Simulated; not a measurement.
# H on Al(111): change of the work function, part 2 of 5

Wanted: Δφ(θ) for H/Al(111), starting from the hcp site.

Plane-wave DFT, PBE, built-in PAW (the session's first sound run).

So far, work function, upper face (eV): step 2 (the clean slab) 4.02.

### 3. Adsorbate added, k-mesh 4×4×1, coverage 0.111 ML

System of this step: Al36H (H/Al(111)). The cell holds 37 atoms: 36 Al and 1 H. Its edges and angles: a = 8.591 Å, b = 8.591 Å, c = 25.458 Å, α = 90.0°, β = 90.0°, γ = 60.0°. Vacuum lies along c.

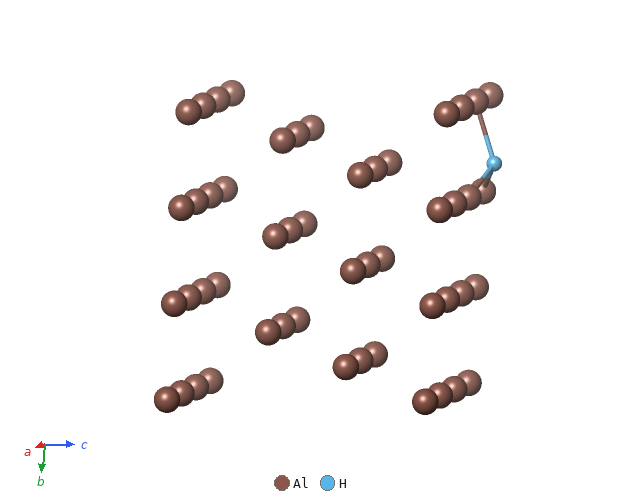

The cell of this step (aluminium brown, hydrogen blue). Bonds to atoms that aren't drawn are left out. Some periodic images of atoms are drawn too.

The clean slab as it ended is repeated in the plane and the adsorbate is set on one face; the cell's size fixes the coverage, and the k-mesh shrinks with it to keep the sampling density about even. Adsorbate and upper layers relax, since the dipole depends on the height.

Input file input.yaml:

```yaml
crystal:
  lattice:
    - [8.5913473915, 0.0, 0.0]
    - [4.2956736957, 7.4403250937, 0.0]
    - [0.0, 0.0, 25.4575123157]
  atoms:
    - { symbol: Al, position: [0.0, 0.0, 0.3535302228] }
    - { symbol: Al, position: [0.1111111111, 0.1111111111, 0.4453800689] }
    - { symbol: Al, position: [0.2222222222, 0.2222222222, 0.5351646145] }
    - { symbol: Al, position: [0.0, 0.0, 0.6268292093] }
    - { symbol: Al, position: [0.0, 0.3333333333, 0.3535302228] }
    - { symbol: Al, position: [0.1111111111, 0.4444444444, 0.4453800689] }
    - { symbol: Al, position: [0.2222222222, 0.5555555556, 0.5351646145] }
    - { symbol: Al, position: [0.0, 0.3333333333, 0.6268292093] }
    - { symbol: Al, position: [0.0, 0.6666666667, 0.3535302228] }
    - { symbol: Al, position: [0.1111111111, 0.7777777778, 0.4453800689] }
    - { symbol: Al, position: [0.2222222222, 0.8888888889, 0.5351646145] }
    - { symbol: Al, position: [0.0, 0.6666666667, 0.6268292093] }
    - { symbol: Al, position: [0.3333333333, 0.0, 0.3535302228] }
    - { symbol: Al, position: [0.4444444444, 0.1111111111, 0.4453800689] }
    - { symbol: Al, position: [0.5555555556, 0.2222222222, 0.5351646145] }
    - { symbol: Al, position: [0.3333333333, 0.0, 0.6268292093] }
    - { symbol: Al, position: [0.3333333333, 0.3333333333, 0.3535302228] }
    - { symbol: Al, position: [0.4444444444, 0.4444444444, 0.4453800689] }
    - { symbol: Al, position: [0.5555555556, 0.5555555556, 0.5351646145] }
    - { symbol: Al, position: [0.3333333333, 0.3333333333, 0.6268292093] }
    - { symbol: Al, position: [0.3333333333, 0.6666666667, 0.3535302228] }
    - { symbol: Al, position: [0.4444444444, 0.7777777778, 0.4453800689] }
    - { symbol: Al, position: [0.5555555556, 0.8888888889, 0.5351646145] }
    - { symbol: Al, position: [0.3333333333, 0.6666666667, 0.6268292093] }
    - { symbol: Al, position: [0.6666666667, 0.0, 0.3535302228] }
    - { symbol: Al, position: [0.7777777778, 0.1111111111, 0.4453800689] }
    - { symbol: Al, position: [0.8888888889, 0.2222222222, 0.5351646145] }
    - { symbol: Al, position: [0.6666666667, 0.0, 0.6268292093] }
    - { symbol: Al, position: [0.6666666667, 0.3333333333, 0.3535302228] }
    - { symbol: Al, position: [0.7777777778, 0.4444444444, 0.4453800689] }
    - { symbol: Al, position: [0.8888888889, 0.5555555556, 0.5351646145] }
    - { symbol: Al, position: [0.6666666667, 0.3333333333, 0.6268292093] }
    - { symbol: Al, position: [0.6666666667, 0.6666666667, 0.3535302228] }
    - { symbol: Al, position: [0.7777777778, 0.7777777778, 0.4453800689] }
    - { symbol: Al, position: [0.8888888889, 0.8888888889, 0.5351646145] }
    - { symbol: Al, position: [0.6666666667, 0.6666666667, 0.6268292093] }
    - { symbol: H, position: [0.2222222222, 0.2222222222, 0.6464697772] }
kpoints:
  mp_grid: { grid: [4, 4, 1] }
hamiltonian:
  xc: pbe
scf:
  occupations: { method: fermi_dirac, width: 0.1 }
  convergence: { dr2_threshold: 1.0e-08 }
efield:
  axis: 3
  dipole_correction: true
  ramp_position: 0.97
  ramp_width: 0.06
relax:
  f_tol: 0.02
  max_steps: 60
  constraints:
    - { sites: [0, 1, 4, 5, 8, 9, 12, 13, 16, 17, 20, 21, 24, 25, 28, 29, 32, 33] }
output:
  bader: true
  write_potential: true
  write_density: true
  volumetric_format: npy
```

Run with:

```console
dft run input.yaml --threads 4 --pin off --max-ram 6144MiB --backend cpu --events-out ev --progress --plain --runs-dir out
```

Numbers of over 12 decimals in the logs are rounded to 6 here.

What it wrote:

```text
[...]
Crystal: 37 atoms, lattice volume = 1627.306 Å³
Basis set: ecut = 420 eV, 31783 PW (Γ), exchange–correlation on 120×120×360 points (8 copies of the dense FFT grid, shifted against one another)
Bands: 92, of which v1, the nominal top of the filled ones, is band 55 counted from 1 (54 counted from 0)
Symmetry: 6 space group operations
[...]
k-points: 4 of 16 (time reversal used)
[...]
SCF iter   1: F=—  HF=-19358.689612 eV  |F-HF|=—  |Δ(HF+E_count)|=         —  Δρ=1.62e-3  dr2=8.33e-1  ethr=1.77e-3  p=0.004 e·Å  D=4.92e-4 V/Å  ΔV_dip=-0.01 eV  dr2_dipole=1.63e-1  V_vac-E_F(+/−)=3.99/4.01 eV  ⟨swp⟩=9.0  Hψ=2248  notcnv=0  defer=5
[...]
SCF iter   8: F=-19358.653842 eV  HF=-19358.653842 eV  |F-HF|=1.50e-8  |Δ(HF+E_count)|=   4.07e-8  Δρ=2.52e-7  dr2=3.60e-9  ethr=9.17e-12  p=0.021 e·Å  D=2.30e-3 V/Å  ΔV_dip=-0.06 eV  dr2_dipole=6.52e-12  V_vac-E_F(+/−)=3.98/4.04 eV  ⟨swp⟩=11.0  Hψ=2466  notcnv=0
SCF 1 converged in 8 iterations: F = -19358.653842 eV  dr2 = 3.60e-9
[...]
relax step   1: F+E_penalty+E_count = -19358.65384172 eV  Δ(F+E_penalty+E_count) = +0.000e0 eV  max|allowed force component| = 1.177e0 eV/Å  Δτ_max = 0.0000 Å  (8 SCF iters, accepted)
[...]
SCF iter   7: F=-19358.907275 eV  HF=-19358.907275 eV  |F-HF|=2.70e-8  |Δ(HF+E_count)|=   2.01e-7  Δρ=4.67e-7  dr2=8.87e-9  ethr=9.17e-12  p=0.019 e·Å  D=2.14e-3 V/Å  ΔV_dip=-0.05 eV  dr2_dipole=1.47e-9  V_vac-E_F(+/−)=3.98/4.04 eV  ⟨swp⟩=9.0  Hψ=2576  notcnv=0
SCF 2 converged in 7 iterations: F = -19358.907275 eV  dr2 = 8.87e-9
[...]
relax step   2: F+E_penalty+E_count = -19358.90727468 eV  Δ(F+E_penalty+E_count) = -2.534e-1 eV  max|allowed force component| = 7.026e-1 eV/Å  Δτ_max = 0.1974 Å  (7 SCF iters, accepted)
SCF iter   1: F=—  HF=-19359.025858 eV  |F-HF|=—  |Δ(HF+E_count)|=         —  Δρ=1.95e-3  dr2=4.95e-2  ethr=8.47e-4  p=0.019 e·Å  D=2.14e-3 V/Å  ΔV_dip=-0.05 eV  dr2_dipole=1.28e-4  V_vac-E_F(+/−)=3.99/4.04 eV  ⟨swp⟩=4.0  Hψ=865  notcnv=0  defer=20
[...]
SCF iter   7: F=-19359.013789 eV  HF=-19359.013789 eV  |F-HF|=1.21e-8  |Δ(HF+E_count)|=   2.11e-7  Δρ=3.35e-7  dr2=4.66e-9  ethr=9.17e-12  p=0.010 e·Å  D=1.07e-3 V/Å  ΔV_dip=-0.03 eV  dr2_dipole=1.27e-9  V_vac-E_F(+/−)=4.01/4.03 eV  ⟨swp⟩=9.0  Hψ=2591  notcnv=0
SCF 3 converged in 7 iterations: F = -19359.013789 eV  dr2 = 4.66e-9
[...]
relax step   3: F+E_penalty+E_count = -19359.01378921 eV  Δ(F+E_penalty+E_count) = -1.065e-1 eV  max|allowed force component| = 2.671e-1 eV/Å  Δτ_max = 0.1976 Å  (7 SCF iters, accepted)
[...]
relax step   4: F+E_penalty+E_count = -19359.05537156 eV  Δ(F+E_penalty+E_count) = -4.158e-2 eV  max|allowed force component| = 1.306e-1 eV/Å  Δτ_max = 0.2000 Å  (7 SCF iters, accepted)
[...]
relax step   5: F+E_penalty+E_count = -19359.06451314 eV  Δ(F+E_penalty+E_count) = -9.142e-3 eV  max|allowed force component| = 7.257e-2 eV/Å  Δτ_max = 0.0914 Å  (7 SCF iters, accepted)
SCF iter   1: F=—  HF=-19359.066901 eV  |F-HF|=—  |Δ(HF+E_count)|=         —  Δρ=2.75e-4  dr2=2.07e-3  ethr=1.75e-5  p=-0.003 e·Å  D=-3.35e-4 V/Å  ΔV_dip=0.01 eV  dr2_dipole=5.65e-5  V_vac-E_F(+/−)=4.03/4.02 eV  ⟨swp⟩=2.0  Hψ=794  notcnv=0  defer=21
[...]
SCF iter   6: F=-19359.066222 eV  HF=-19359.066222 eV  |F-HF|=1.36e-8  |Δ(HF+E_count)|=   1.00e-7  Δρ=2.58e-7  dr2=2.51e-9  ethr=9.17e-12  p=-0.001 e·Å  D=-7.75e-5 V/Å  ΔV_dip=0.00 eV  dr2_dipole=2.95e-13  V_vac-E_F(+/−)=4.03/4.03 eV  ⟨swp⟩=10.5  Hψ=2366  notcnv=0
SCF 6 converged in 6 iterations: F = -19359.066222 eV  dr2 = 2.51e-9
relax step   6: F+E_penalty+E_count = -19359.06622244 eV  Δ(F+E_penalty+E_count) = -1.709e-3 eV  max|allowed force component| = 4.897e-3 eV/Å  Δτ_max = 0.0300 Å  (6 SCF iters, accepted)
NSCF: frozen V_eff on 4 k-points
[...]
SCF converged after 6 iterations
Free energy (F): -19359.066222 eV
[...]
Internal energy: -19358.535561 eV  (E = F + TS)
E sigma→0 (E₀):  -19358.800892 eV
Entropy (-TS):   -0.530661 eV (-14.342 meV/atom)
Fermi energy:    0.406320 eV
Dipole field:    D = -0.000077 V/Å  (p = -0.000694 e·Å, saw-weighted, corrected)
Work function:   Φ+ = 4.0276 eV   Φ− = 4.0256 eV
[...]
--- Forces (eV/Å), atoms counted from 1 ---
  atom   1  Al     0.05181952     0.02991801     0.00678328
  atom   2  Al     0.05989940     0.03458293     0.00504743
  atom   3  Al     0.00000000     0.00000000     0.00165315
  atom   4  Al     0.00105703     0.00061027     0.00040266
  atom   5  Al     0.00986831    -0.00569747    -0.03127570
  atom   6  Al     0.00000000    -0.06916587     0.00504743
  atom   7  Al     0.00048998    -0.00000607     0.00001557
  atom   8  Al     0.00045111    -0.00026045     0.00073597
  atom   9  Al     0.00000000    -0.05983603     0.00678328
  atom  10  Al     0.00396714    -0.00229043     0.03333786
  atom  11  Al     0.00025025    -0.00042130     0.00001557
  atom  12  Al     0.00000000    -0.00122055     0.00040266
  atom  13  Al    -0.00000000     0.01139494    -0.03127570
  atom  14  Al    -0.05989940     0.03458293     0.00504743
  atom  15  Al     0.00023973     0.00042737     0.00001557
  atom  16  Al    -0.00000000     0.00052090     0.00073597
  atom  17  Al    -0.00986831    -0.00569747    -0.03127570
  atom  18  Al    -0.03139069    -0.01812342    -0.04053823
  atom  19  Al     0.00000000     0.00000000    -0.00141530
  atom  20  Al    -0.00045111    -0.00026045     0.00073597
  atom  21  Al    -0.01036811     0.00598603     0.02724060
  atom  22  Al    -0.00000000     0.03624685    -0.04053823
  atom  23  Al    -0.00025025    -0.00042130     0.00001557
  atom  24  Al    -0.00065537     0.00037838     0.00016777
  atom  25  Al    -0.05181952     0.02991801     0.00678328
  atom  26  Al    -0.00000000     0.00458086     0.03333786
  atom  27  Al    -0.00023973     0.00042737     0.00001557
  atom  28  Al    -0.00105703     0.00061027     0.00040266
  atom  29  Al     0.00000000    -0.01197206     0.02724060
  atom  30  Al     0.03139069    -0.01812342    -0.04053823
  atom  31  Al    -0.00048998    -0.00000607     0.00001557
  atom  32  Al     0.00000000    -0.00075676     0.00016777
  atom  33  Al     0.01036811     0.00598603     0.02724060
  atom  34  Al    -0.00396714    -0.00229043     0.03333786
  atom  35  Al     0.00000000     0.00000000    -0.00114277
  atom  36  Al     0.00065537     0.00037838     0.00016777
  atom  37  H      0.00000000     0.00000000    -0.00489697
  max |Σ_I F_I| component: 3.53e-6 eV/Å
--- Band table (eV) ---
  k-point 0: bands = [... 51 lower, -0.1481, 0.0173, 0.0173, 0.0205, 0.0373, 0.0423, 0.0423, 0.7429, ... 33 higher]
  k-point 1: bands = [... 51 lower, 0.0734, 0.0897, 0.1569, 0.2202, 0.2231, 0.3285, 0.4029, 0.8041, ... 33 higher]
  k-point 2: bands = [... 51 lower, 0.3391, 0.5255, 0.5829, 0.6034, 0.6355, 0.6593, 0.6704, 1.0709, ... 33 higher]
  k-point 3: bands = [... 51 lower, 0.2180, 0.4795, 0.4983, 0.5837, 0.7203, 0.7321, 0.8847, 0.9461, ... 33 higher]
--- Relaxed structure (6 steps of the walk, 6 accepted, 0 SCFs on fresh bases) ---
  F+E_penalty+E_count = -19359.06622244 eV   max|allowed force component| = 4.897e-3 eV/Å
  atoms:
    - { symbol: Al, position: [-1.1111107654569529e-11, -1.1111107654569526e-11, 0.353530] }
    - { symbol: Al, position: [0.111111, 0.111111, 0.445380] }
    - { symbol: Al, position: [0.222222, 0.222222, 0.538723] }
    - { symbol: Al, position: [0.000185772, 0.000185772, 0.626054] }
    - { symbol: Al, position: [2.2222224060897133e-11, 0.333333, 0.353530] }
    - { symbol: Al, position: [0.111111, 0.444444, 0.445380] }
    - { symbol: Al, position: [0.223396, 0.554083, 0.534757] }
    - { symbol: Al, position: [0.000977056, 0.332845, 0.629543] }
    - { symbol: Al, position: [-1.1111167541599798e-11, 0.666667, 0.353530] }
    - { symbol: Al, position: [0.111111, 0.777778, 0.445380] }
    - { symbol: Al, position: [0.223396, 0.889188, 0.534757] }
    - { symbol: Al, position: [0.000185772, 0.666295, 0.626054] }
    - { symbol: Al, position: [0.333333, 2.222222843677616e-11, 0.353530] }
    - { symbol: Al, position: [0.444444, 0.111111, 0.445380] }
    - { symbol: Al, position: [0.554083, 0.223396, 0.534757] }
    - { symbol: Al, position: [0.332845, 0.000977056, 0.629543] }
    - { symbol: Al, position: [0.333333, 0.333333, 0.353530] }
    - { symbol: Al, position: [0.444444, 0.444444, 0.445380] }
    - { symbol: Al, position: [0.555556, 0.555556, 0.535515] }
    - { symbol: Al, position: [0.332845, 0.332845, 0.629543] }
    - { symbol: Al, position: [0.333333, 0.666667, 0.353530] }
    - { symbol: Al, position: [0.444444, 0.777778, 0.445380] }
    - { symbol: Al, position: [0.554083, 0.889188, 0.534757] }
    - { symbol: Al, position: [0.333144, 0.666761, 0.626865] }
    - { symbol: Al, position: [0.666667, -1.1111107654569526e-11, 0.353530] }
    - { symbol: Al, position: [0.777778, 0.111111, 0.445380] }
    - { symbol: Al, position: [0.889188, 0.223396, 0.534757] }
    - { symbol: Al, position: [0.666295, 0.000185772, 0.626054] }
    - { symbol: Al, position: [0.666667, 0.333333, 0.353530] }
    - { symbol: Al, position: [0.777778, 0.444444, 0.445380] }
    - { symbol: Al, position: [0.889188, 0.554083, 0.534757] }
    - { symbol: Al, position: [0.666761, 0.333144, 0.626865] }
    - { symbol: Al, position: [0.666667, 0.666667, 0.353530] }
    - { symbol: Al, position: [0.777778, 0.777778, 0.445380] }
    - { symbol: Al, position: [0.888889, 0.888889, 0.535110] }
    - { symbol: Al, position: [0.666761, 0.666761, 0.626865] }
    - { symbol: H, position: [0.222222, 0.222222, 0.672258] }
--- Bader charges: 37 sites ---
  site symbol  charge [e]  shift [e]
     0     Al      0.0246     0.0000
     1     Al     -0.0187     0.0000
     2     Al     -0.0068     0.0000
     3     Al     -0.0091     0.0000
     4     Al      0.0078     0.0000
     5     Al     -0.0187     0.0000
     6     Al     -0.0229     0.0000
     7     Al      0.3438     0.0002
     8     Al      0.0246     0.0000
     9     Al     -0.0318     0.0000
    10     Al     -0.0229     0.0000
    11     Al     -0.0091     0.0000
    12     Al      0.0078     0.0000
    13     Al     -0.0187     0.0000
    14     Al     -0.0229     0.0000
    15     Al      0.3438     0.0002
    16     Al      0.0078     0.0000
    17     Al     -0.0273     0.0000
    18     Al     -0.0009     0.0000
    19     Al      0.3438     0.0002
    20     Al      0.0343     0.0000
    21     Al     -0.0274     0.0000
    22     Al     -0.0229     0.0000
    23     Al      0.0268     0.0000
    24     Al      0.0246     0.0000
    25     Al     -0.0318     0.0000
    26     Al     -0.0229     0.0000
    27     Al     -0.0091     0.0000
    28     Al      0.0343     0.0000
    29     Al     -0.0274     0.0000
    30     Al     -0.0229     0.0000
    31     Al      0.0268     0.0000
    32     Al      0.0343     0.0000
    33     Al     -0.0318     0.0000
    34     Al      0.0013     0.0000
    35     Al      0.0269     0.0000
    36      H     -0.9067     0.0007
  estimated error of the sums over rays = 5.3e-4 e
```

Run time: 1.8 min. Hardware: 4 threads of Intel Xeon 6975P-C (Granite Rapids), shared host; peak memory 2.9 GiB.

The steps of the relaxation:

| step | energy less that of the first step (eV) | largest force component (eV/Å) |
| --- | --- | --- |
| 1 | 0.0000 | 1.1766 |
| 2 | -0.2534 | 0.7026 |
| 3 | -0.3599 | 0.2671 |
| 4 | -0.4015 | 0.1306 |
| 5 | -0.4107 | 0.0726 |
| 6 | -0.4124 | 0.0049 |

Forces are held to the 6 operations that the run works with; a distortion that breaks them can't arise in this run.

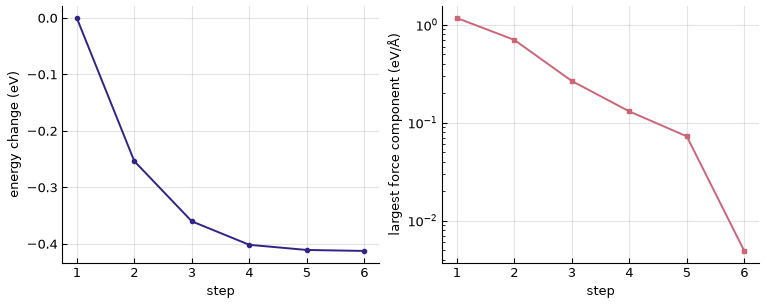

Energy and largest force along the relaxation.

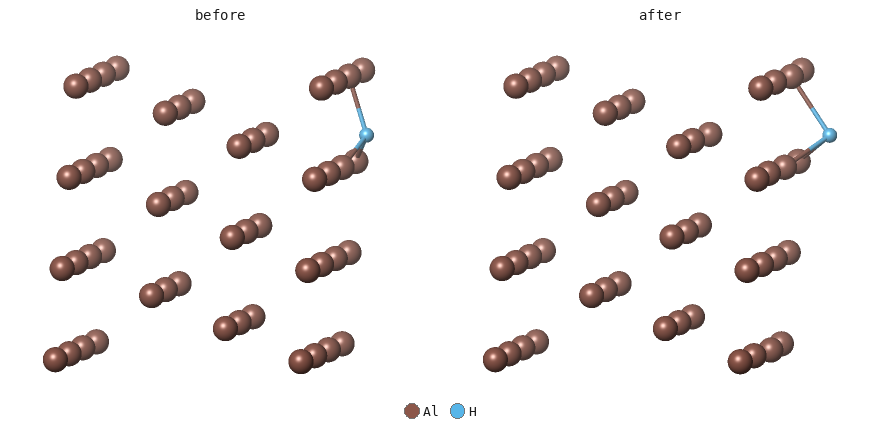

Before and after, at one scale. Bonds to atoms that aren't drawn are left out.

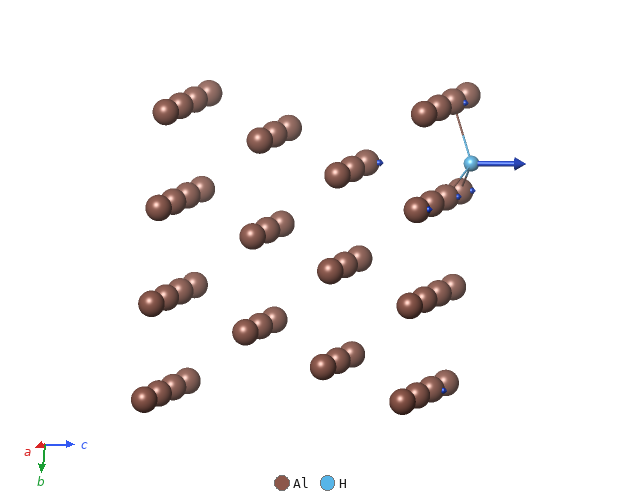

Displacements in the relaxation, exaggerated; the longest in the cell stands for 0.66 Å. Bonds to atoms that aren't drawn are left out. Some periodic images of atoms are drawn too.

The atoms that moved most (Å):

| atom | dx | dy | dz | length |
| --- | --- | --- | --- | --- |
| H37 | 0.000 | 0.000 | 0.656 | 0.656 |
| Al3 | 0.000 | 0.000 | 0.091 | 0.091 |
| Al20 | -0.006 | -0.004 | 0.069 | 0.069 |
| Al16 | 0.000 | 0.007 | 0.069 | 0.069 |
| Al8 | 0.006 | -0.004 | 0.069 | 0.069 |
| Al28 | -0.002 | 0.001 | -0.020 | 0.020 |
| Al12 | 0.000 | -0.003 | -0.020 | 0.020 |
| Al4 | 0.002 | 0.001 | -0.020 | 0.020 |

Final coordinates:

```xyz
37
Lattice="8.5913 0.0000 0.0000 4.2957 7.4403 0.0000 0.0000 0.0000 25.4575" Properties=species:S:1:pos:R:3
Al    0.0000    0.0000    9.0000
Al    1.4319    0.8267   11.3383
Al    2.8638    1.6534   13.7145
Al    0.0024    0.0014   15.9378
Al    1.4319    2.4801    9.0000
Al    2.8638    3.3068   11.3383
Al    4.2994    4.1226   13.6136
Al    1.4382    2.4765   16.0266
Al    2.8638    4.9602    9.0000
Al    4.2957    5.7869   11.3383
Al    5.7389    6.6158   13.6136
Al    2.8638    4.9575   15.9378
Al    2.8638    0.0000    9.0000
Al    4.2957    0.8267   11.3383
Al    5.7200    1.6621   13.6136
Al    2.8638    0.0073   16.0266
Al    4.2957    2.4801    9.0000
Al    5.7276    3.3068   11.3383
Al    7.1595    4.1335   13.6329
Al    4.2894    2.4765   16.0266
Al    5.7276    4.9602    9.0000
Al    7.1595    5.7869   11.3383
Al    8.5800    6.6158   13.6136
Al    5.7263    4.9609   15.9584
Al    5.7276    0.0000    9.0000
Al    7.1595    0.8267   11.3383
Al    8.5990    1.6621   13.6136
Al    5.7252    0.0014   15.9378
Al    7.1595    2.4801    9.0000
Al    8.5913    3.3068   11.3383
Al   10.0195    4.1226   13.6136
Al    7.1595    2.4787   15.9584
Al    8.5913    4.9602    9.0000
Al   10.0232    5.7869   11.3383
Al   11.4551    6.6136   13.6226
Al    8.5926    4.9609   15.9584
H     2.8638    1.6534   17.1140
```

Numbers from this step:

```
energy at zero smearing   : -19358.8009 eV
work function, upper face : 4.028 eV
dipole along the normal   : -6.94e-4 e·Å
```

Running mean over 2.338 Å of the planar mean; the ramp of the sawtooth is left out. Electron's electrostatic potential energy less the Fermi level against z:

| z (Å) | electron's electrostatic potential energy less the Fermi level (eV) |
| --- | --- |
| 3 | 4.03 |
| 4 | 4.02 |
| 5 | 4.02 |
| 6 | 3.93 |
| 7 | 2.92 |
| 8 | -1.36 |
| 9 | -4.40 |
| 10 | -4.57 |
| 11 | -4.60 |
| 12 | -4.76 |
| 13 | -4.75 |
| 14 | -4.58 |
| 15 | -4.54 |
| 16 | -4.45 |
| 17 | -1.38 |
| 18 | 2.87 |
| 19 | 3.93 |
| 20 | 4.02 |
| 21 | 4.03 |
| 22 | 4.03 |

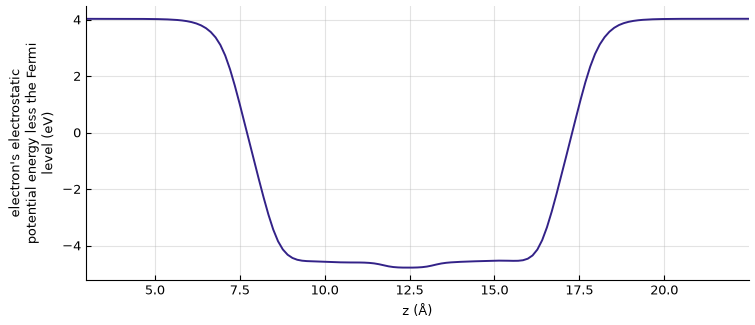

Electron's electrostatic potential energy less the Fermi level, plotted against z.

The relaxation took 6 steps and lowered the energy by 0.41 eV; the largest force on the free atoms ends at 0.0049 eV/Å.

The covered face has 4.03 eV, +0.01 eV against the clean one; the bare back face has moved by +0.01 eV, a measure of how thin the slab is.

(Part 2 of 5 ends here.)

[Logs are printed without paths, hosts, clocks, repeated set-up lines and the standing remarks that a program may print on its own settings, such as how far it seeks lower states.]

[Hosts, paths, dates, database ids (printed as entryN), source tags and the programs' standing remarks are cut or masked in the printed files.]

[Maps of the electrostatic potential energy from the program leave out the sawtooth potential of an applied field or a dipole correction, so their vacuum need not be flat; planar profiles and work functions include it.]
